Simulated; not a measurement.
**AlH2Br (SMILES [H][Al]([H])[Br]): methods side by side**

The species is AlH2Br (4 atoms), meant as a singlet with charge 0. SMILES: `[H][Al]([H])[Br]`. Geometry: a GFN2-xTB relaxation, a rough one for these elements and not checked as a minimum.

```xyz
4

Al    0.0860    0.1433    0.0012
H     1.6199    0.1412    0.0119
H    -0.6406    1.4941   -0.0212
Br   -1.0652   -1.7787    0.0081
```

Each level gives the energy change with the Al1–H3 bond stretched from 1.534 to 1.917 Å (eV). The values are calculated.

| level | kind | program | value (eV) | less FCI/STO-3G | CPU time (all runs) |
| --- | --- | --- | --- | --- | --- |
| SVWN5/STO-3G (restricted) | LDA | unnamed code | 1.16 | -0.07 | 1.7 s |
| BLYP/STO-3G (restricted) | GGA | unnamed code | 1.08 | -0.15 | 2.6 s |
| r2SCAN/STO-3G (restricted) | meta-GGA | unnamed code | 1.22 | -0.01 | 6.3 s |
| B3LYP/STO-3G (restricted) | global hybrid | unnamed code | 1.22 | -0.01 | 2.6 s |
| BHLYP/STO-3G (restricted) | global hybrid | unnamed code | 1.40 | +0.17 | 2.5 s |
| HSE06/STO-3G (restricted) | range-separated hybrid | unnamed code | 1.26 | +0.03 | 3.2 s |
| wB97M-V/STO-3G (restricted) | range-separated hybrid | unnamed code | 1.31 | +0.08 | 39 s |
| MP2/STO-3G (restricted) | perturbation theory | unnamed code | 1.40 | +0.17 | 0.44 s |
| FCI/STO-3G | exact in the basis | unnamed code | 1.23 | 0.00 | 11 s |

FCI/STO-3G is exact within its basis and frozen core, so for wave-function methods in that basis the difference is their error; functionals converge differently with the basis, so for them it is only a difference. All-electron rows without a relativistic Hamiltonian named are non-relativistic. The first shape isn't each level's own minimum. The values span 1.08 to 1.40 eV. All rows use very small basis sets, so even the best lies far from the true value. In the correlated wave-function rows the outer d shell of Br is correlated, in sets not made for it. Times are those of the runs behind each value, whatever else they computed, on shared processors: orders of magnitude only.

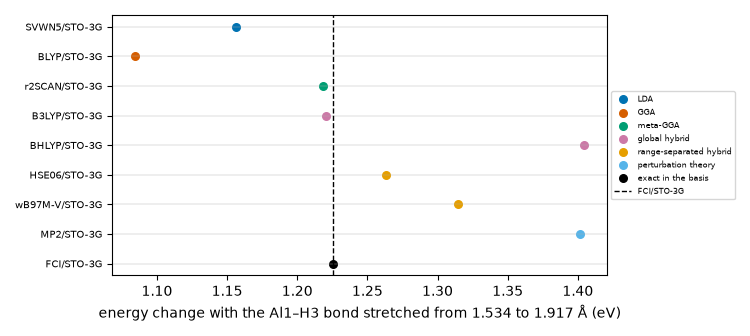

The values of the table, level by level.

Hardware for the timed runs behind this: one thread of Arm Neoverse V1. The hosts were shared with other jobs. The program was a development build.
